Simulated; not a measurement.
# Mo/GaN/TaN: conductance against the thickness of the layer, part 5 of 10

Aim: the conductance of Mo/GaN/TaN junctions as the barrier thickens. The lower electrode is Mo bcc(001), the upper one TaN rock salt(001); the barrier is GaN zinc blende(001) (Ga and Ga faces). In the first transport cell, after relaxation, the nearest pair of electrode and barrier is Mo–Ga at 2.81 Å, at a slant, at the lower face and Ta–Ga at 2.73 Å, at a slant, at the upper one. All share a net of side 3.217 Å, which strains the lower electrode by +2.1 %, the upper one by +2.9 % and the barrier by +0.0 %, against typed lattice constants near PBE's. The first steps treat the bulk electrodes alone.

PBE DFT, plane waves, PAW files (the session's first sound run).

So far, transmission at the Fermi level (a spin, zone mean): step 5 (the open system: T(E)) 0.00105. Also channels of the lower lead: step 5 1.7.

### Step 6. Conductance on a fine mesh, atomic planes in the barrier 5, gap between the electrodes 8.93 Å

Level of this step: PBE DFT, plane waves, PAW files; ballistic transmission by layer matching between semi-infinite leads.

System of this step: Mo/GaN/TaN. The cell holds 40 atoms: 11 Mo, 3 Ga, 14 N and 12 Ta. Cell: a = 3.217 Å, b = 3.217 Å, c = 62.428 Å, α = 90.0°, β = 90.0°, γ = 90.0°. Regions: left electrode, 11 atoms (11 Mo); barrier, 5 atoms (3 Ga and 2 N); right electrode, 24 atoms (12 N and 12 Ta). Vacuum lies along c.

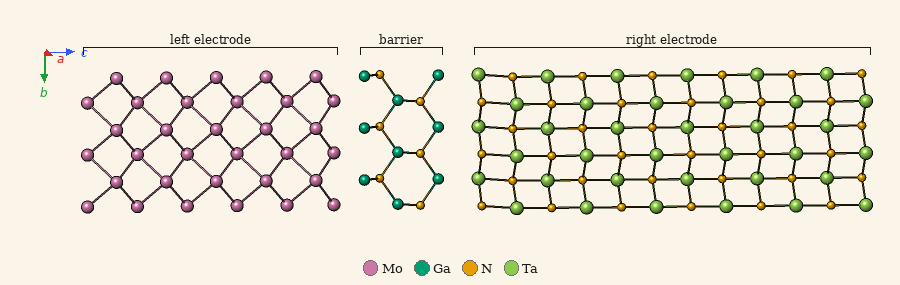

The cell of this step (molybdenum pink, gallium teal, nitrogen orange, tantalum green). 1×3×1 cells are drawn.

The conductance needs T(E) within ten thermal energies of the Fermi level, on steps under 1.5 kT, and a finer mesh (26×26), since the current can rest on few wavevectors.

Input file input.yaml:

```yaml
crystal:
  lattice:
    - [3.217, 0.0, 0.0]
    - [0.0, 3.217, 0.0]
    - [0.0, 0.0, 62.427996502]
  atoms:
    - { symbol: Mo, position: [0.03145481, 0.67857205, 0.1121291791] }
    - { symbol: Mo, position: [0.53145481, 0.17857205, 0.1371436265] }
    - { symbol: Mo, position: [0.03145481, 0.67857205, 0.162158074] }
    - { symbol: Mo, position: [0.53145481, 0.17857205, 0.1871725215] }
    - { symbol: Mo, position: [0.03145481, 0.67857205, 0.2121869689] }
    - { symbol: Mo, position: [0.53145481, 0.17857205, 0.2372014164] }
    - { symbol: Mo, position: [0.03145481, 0.67857205, 0.2622158638] }
    - { symbol: Mo, position: [0.53145481, 0.17857205, 0.2872303113] }
    - { symbol: Mo, position: [0.03145481, 0.67857205, 0.3122447588] }
    - { symbol: Mo, position: [0.53145481, 0.17857205, 0.3372592062] }
    - { symbol: Mo, position: [0.03154349, 0.67832589, 0.3592868726] }
    - { symbol: Ga, position: [0.53188234, 0.17795848, 0.3858374621] }
    - { symbol: "N", position: [0.03199695, 0.17731485, 0.4053938922] }
    - { symbol: Ga, position: [0.03226836, 0.67726766, 0.4235405288] }
    - { symbol: "N", position: [0.5341895, 0.67582422, 0.4419439226] }
    - { symbol: Ga, position: [0.46025855, 0.17505346, 0.4605461382] }
    - { symbol: "N", position: [0.73891474, 0.68617268, 0.5018820849] }
    - { symbol: Ta, position: [0.23660487, 0.18515706, 0.5027197544] }
    - { symbol: "N", position: [0.17818251, 0.23889152, 0.5375493305] }
    - { symbol: Ta, position: [0.67818251, 0.73889152, 0.5375493305] }
    - { symbol: "N", position: [0.67818251, 0.73889152, 0.5725814795] }
    - { symbol: Ta, position: [0.17818251, 0.23889152, 0.5725814795] }
    - { symbol: "N", position: [0.17818251, 0.23889152, 0.6076136286] }
    - { symbol: Ta, position: [0.67818251, 0.73889152, 0.6076136286] }
    - { symbol: "N", position: [0.67818251, 0.73889152, 0.6426457776] }
    - { symbol: Ta, position: [0.17818251, 0.23889152, 0.6426457776] }
    - { symbol: "N", position: [0.17818251, 0.23889152, 0.6776779267] }
    - { symbol: Ta, position: [0.67818251, 0.73889152, 0.6776779267] }
    - { symbol: "N", position: [0.67818251, 0.73889152, 0.7127100757] }
    - { symbol: Ta, position: [0.17818251, 0.23889152, 0.7127100757] }
    - { symbol: "N", position: [0.17818251, 0.23889152, 0.7477422247] }
    - { symbol: Ta, position: [0.67818251, 0.73889152, 0.7477422247] }
    - { symbol: "N", position: [0.67818251, 0.73889152, 0.7827743738] }
    - { symbol: Ta, position: [0.17818251, 0.23889152, 0.7827743738] }
    - { symbol: "N", position: [0.17818251, 0.23889152, 0.8178065228] }
    - { symbol: Ta, position: [0.67818251, 0.73889152, 0.8178065228] }
    - { symbol: "N", position: [0.67818251, 0.73889152, 0.8528386719] }
    - { symbol: Ta, position: [0.17818251, 0.23889152, 0.8528386719] }
    - { symbol: "N", position: [0.17818251, 0.23889152, 0.8878708209] }
    - { symbol: Ta, position: [0.67818251, 0.73889152, 0.8878708209] }
kpoints:
  mp_grid: { grid: [8, 8, 1] }
scf:
  occupations: { method: fermi_dirac, width: 0.1 }
  max_iter: 150
hamiltonian:
  xc: pbe
output:
  transmission:
    kmesh: [26, 26]
    e_range: [-0.26, 0.27]
    de: 0.0375
    leads: [[4, 5], [28, 30]]
```

Command:

```bash
dft run input.yaml --threads 8 --pin off --max-ram 24576MiB --backend cpu --events-out ev --progress --plain --runs-dir out
```

Numbers of over 12 decimals in the logs are rounded to 6 here.

Output:

```text
[...]
Crystal: 40 atoms, lattice volume = 646.073 Å³
Basis set: ecut = 420 eV, 12625 PW (Γ)
Bands: 252, of which v1, the nominal top of the filled ones, is band 210 counted from 1 (209 counted from 0)
Symmetry: 1 space group operations
[...]
k-points: 34 of 64 (time reversal used)
[...]
SCF iter   1: F=—  HF=-190443.935884 eV  |F-HF|=—  |Δ(HF+E_count)|=         —  Δρ=8.34e-3  dr2=6.69e1  ethr=1.77e-3  ⟨swp⟩=7.5  Hψ=38531  notcnv=0
[...]
SCF iter  10: F=-190443.739920 eV  HF=-190443.739920 eV  |F-HF|=3.91e-8  |Δ(HF+E_count)|=   2.05e-8  Δρ=1.37e-6  dr2=4.92e-8  ethr=2.39e-11  ⟨swp⟩=8.5  Hψ=23973  notcnv=0
SCF 1 converged in 10 iterations: F = -190443.739920 eV  dr2 = 4.92e-8
[...]
transmission: 2006 of 20060 steps passed
transmission: 4012 of 20060 steps passed
[...]
transmission: 20060 of 20060 steps passed
SCF converged after 10 iterations
Free energy (F): -190443.739920 eV
[...]
Internal energy: -190442.990695 eV  (E = F + TS)
E sigma→0 (E₀):  -190443.365308 eV
Entropy (-TS):   -0.749225 eV (-18.731 meV/atom)
Fermi energy:    14.385140 eV
[...]
--- Band table (eV; the first three rows and the last of 34) ---
  k-point 0: bands = [... 206 lower, 13.3443, 13.3468, 13.4565, 13.6004, 13.6016, 13.6229, 13.6999, 13.9244, ... 38 higher]
  k-point 1: bands = [... 206 lower, 13.2754, 13.5214, 13.5441, 13.5919, 13.6468, 13.8199, 13.8257, 13.9093, ... 38 higher]
  k-point 2: bands = [... 206 lower, 13.6873, 13.7220, 13.8796, 13.9049, 13.9599, 14.0750, 14.1617, 14.2698, ... 38 higher]
  k-point 33: bands = [... 206 lower, 14.6073, 14.8564, 14.9292, 15.2461, 15.2726, 15.3473, 15.6861, 15.7287, ... 38 higher]
--- Transmission ---
  basis      : 89 plane waves across, 59 finite elements along
  points     : 340, standing for a mesh of 26 x 26
  filling    : by the input's occupations and mesh, since the crystals that have channels conduct as metals do. If one of these is a semiconductor, that mesh has misplaced its level
[...]
filled         : 24.4 meV under the level at which it is neutral
    channels       : 1.653846e0 a spin
    conductance    : 1.2355e15 S/m² at 300 K; may be off by some 0.0 % by where its bands' edges are placed, 4.8 % from the k-mesh, 1.2 % from the distance to neutral
    slowest decay  : 0.0302 /Å at (-0.3846, 0.3846)
[...]
filled         : 4.9 meV under the level at which it is neutral
    channels       : 2.079882e0 a spin
[...]
slowest decay  : 0.0246 /Å at (-0.3077, 0.1154)
  junction   : crystal 0 to crystal 1, 14.73 to 42.70 Å
    transmission   : 3.451830e-2 a spin
    conductance    : 2.5146e13 S/m² at 300 K (2.5899e13 on every other point, 2.5068e13 on every other energy)
    error estimate : 0.3 % from the energy spacing and 0.1 % from band edges of the leads and from resonances (wavevectors taken as independent; lower de), 17.4 % from the k-mesh, 55.5 % from the steps of its leads' Hamiltonians or their offsets (lay more layers), 4.6 % from the distance to neutral
    resistance     : 3.9032e-2 Ω µm² beyond half of each lead's own
```

Wall time 12 min (8 threads of Arm Neoverse V1, shared host); peak memory 8 GiB.

This step gave:

* free energy: -190443.7399 eV
* Fermi energy: 14.39 eV
* transmission at the Fermi level (a spin, zone mean): 0.03452
* channels of the lower lead: 1.654
* channels of the upper lead: 2.080
* ballistic conductance of the lower lead: 1.24e15 S/m²
* potential step in the upper lead: 7.9 meV
* ballistic conductance of the upper lead: 1.51e15 S/m²
* junction conductance: 2.51e13 S/m²
* error estimates by source, in the log's order: 0.3, 0.1, 17.4, 55.5, 4.6 %
* resistance-area product beyond the leads: 0.03903 Ω um²

One spin. The transmission, zone mean by energy, zero at the Fermi level:

| energy (eV) | transmission, zone mean |
| --- | --- |
| -0.260 | 0.0353 |
| -0.223 | 0.0323 |
| -0.185 | 0.0328 |
| -0.147 | 0.0327 |
| -0.110 | 0.0333 |
| -0.072 | 0.0327 |
| -0.035 | 0.0286 |
| 0.003 | 0.0345 |
| 0.040 | 0.0360 |
| 0.077 | 0.0364 |
| 0.115 | 0.0409 |
| 0.152 | 0.0408 |
| 0.190 | 0.0371 |
| 0.228 | 0.0360 |
| 0.265 | 0.0315 |

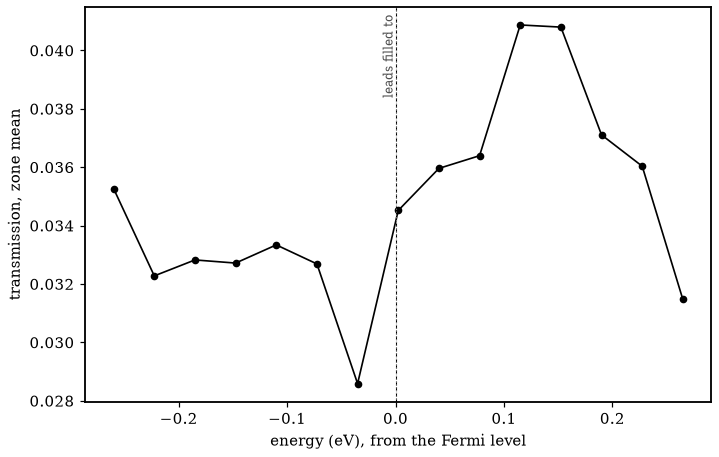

Transmission, zone mean against energy.

One spin. The open channels, zone mean by energy, zero at the Fermi level:

| energy (eV) | lower lead | upper lead |
| --- | --- | --- |
| -0.260 | 1.62 | 1.85 |
| -0.223 | 1.61 | 1.90 |
| -0.185 | 1.62 | 1.99 |
| -0.147 | 1.63 | 1.95 |
| -0.110 | 1.61 | 1.98 |
| -0.072 | 1.62 | 1.96 |
| -0.035 | 1.61 | 1.97 |
| 0.003 | 1.65 | 2.08 |
| 0.040 | 1.67 | 2.02 |
| 0.077 | 1.72 | 2.07 |
| 0.115 | 1.78 | 2.09 |
| 0.152 | 1.89 | 2.12 |
| 0.190 | 1.93 | 2.16 |
| 0.228 | 1.97 | 2.15 |
| 0.265 | 2.04 | 2.10 |

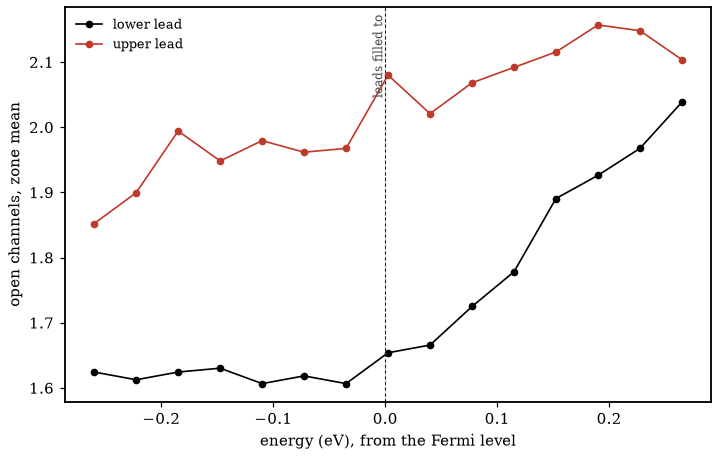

Open channels, zone mean, plotted against energy.

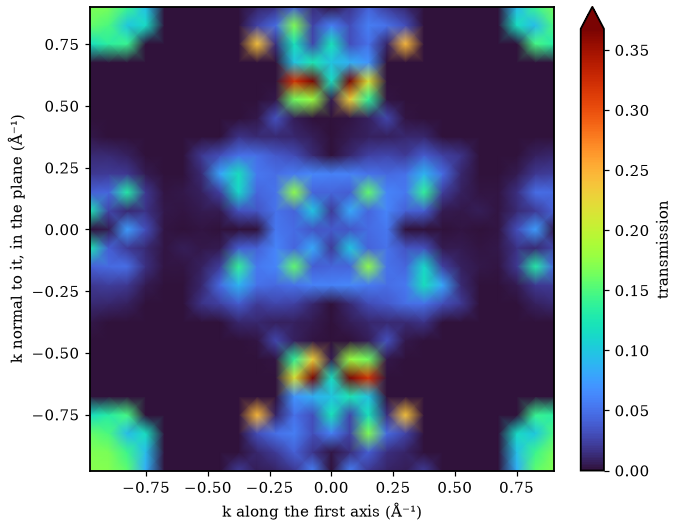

Transmission over k1 and k2. At 0.0025 eV from the Fermi level.

G = 2.5e13 S/m² (1/G = 0.0398 Ω µm²). The largest error estimate is 56 %, from the leads' potential steps. In the worse lead the potential repeats within 53 meV, which the program flags as too much for a lead, so G carries that doubt. By hand, Landauer's formula with T at one energy: G = (e²/h) ΣT / A = 3.874e-5 S × 0.0690 / 10.35 Å² = 2.6e13 S/m², with T summed over both spins. The printed value averages T over the Fermi window and is 0.97 times this.

(Continued in part 6 of 10.)

[Logs are printed without paths, hosts, clocks, repeated set-up lines and the standing remarks that a program may print on its own settings, such as how far it seeks lower states.]

[Hosts, paths, dates, database ids (printed as entryN), source tags and the programs' standing remarks are cut or masked in the printed files.]
